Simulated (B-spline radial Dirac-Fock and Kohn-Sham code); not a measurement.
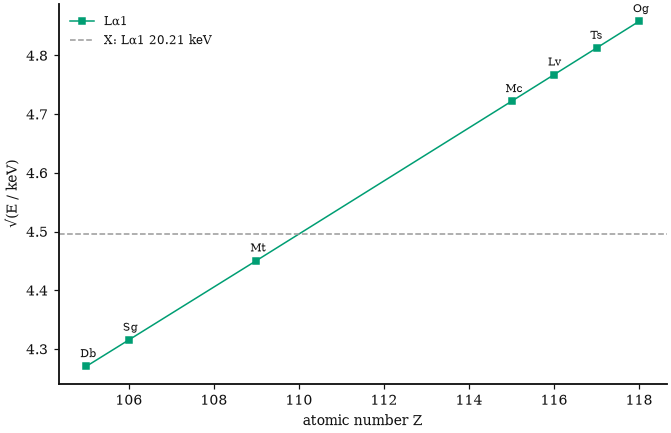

A Moseley plot: square roots of X-ray line energies of free neutral atoms against atomic number. The calculation used Dirac–Fock ΔSCF (average of configuration, Fermi nucleus, Breit and QED terms, no correlation) (a radial B-spline solver).

> The dashed line marks the Lα1 energy of an element X that is left out of the plot. Which element is it?

Darmstadtium, Z = 110: Lα1 = 20.21 keV falls between Mt (19.81 keV) and Mc (22.30 keV), and √E is nearly linear in Z.
